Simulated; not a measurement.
Input file:

```
crystal:
  periodic: [false, false, false]
  atoms:
    - { symbol: Si, position_ang: [0.0, 0.0, 0.0] }
    - { symbol: H, position_ang: [0.0, 0.0, 1.81] }
    - { symbol: H, position_ang: [1.3768, 0.0, -0.4862] }
    - { symbol: H, position_ang: [-0.6877, 1.1914, -0.4862] }
    - { symbol: H, position_ang: [-0.6877, -1.1914, -0.4862] }
    - { symbol: Si, position_ang: [-2.3914, 0.0, 0.7946] }
    - { symbol: H, position_ang: [-3.1794, -0.9102, -0.0313] }
    - { symbol: H, position_ang: [-2.4426, -0.4389, 2.1861] }
    - { symbol: H, position_ang: [-2.9397, 1.3491, 0.69] }
    - { symbol: H, position_ang: [-0.9452, 0.0, 1.8966] }
basis:
  gaussian: { orbitals: def2-SVP }
hamiltonian:
  xc: pbe
  dispersion: d4
relax:
  f_tol: 0.15
  max_steps: 25
  restrain:
    - { distance: [0, 5], at: 3.42, k: 30.0 }
    - { distance: [9, 1], at: 1.86, k: 30.0 }
    - { distance: [0, 1], at: 1.46, k: 30.0 }
    - { distance: [9, 5], at: 1.46, k: 30.0 }
output:
  orbitals: {}
```

Launched as:

```sh
dft run input.yaml --threads 1 --pin off --max-ram 2048MiB --backend cpu --events-out ev --progress --plain --runs-dir out
```

The fields are those of the run's last geometry, not of the input's.

Not at a stationary point (largest force 0.8 eV/Å).

The calculation used an electronic-structure code, RKS PBE-D4/def2-SVP.

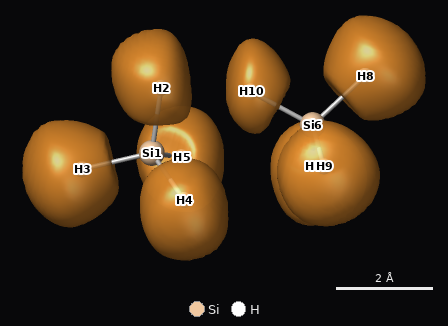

SiH4···SiH4. Isosurface of the ELF at 0.85 (orange), seen at an oblique angle. Core shells and regions of very low density are left out.

> Where are the electrons localised?

The ELF exceeds this value in eight regions around hydrogen nuclei.

Values along some short contacts:
Si1···H10 (2.48 Å): the ELF climbs to about 1 towards the hydrogen, whose own shell it is. Si–H (1.47 Å): the ELF climbs to about 1 towards the hydrogen.

The PBE-D4/def2-SVP relaxation behind this (10 atoms in its input) took 18 s on one thread of Intel Xeon Platinum 8488C (Sapphire Rapids), with a peak memory of 0.14 GiB. The host was shared, so the time is rough. The program was a development build.
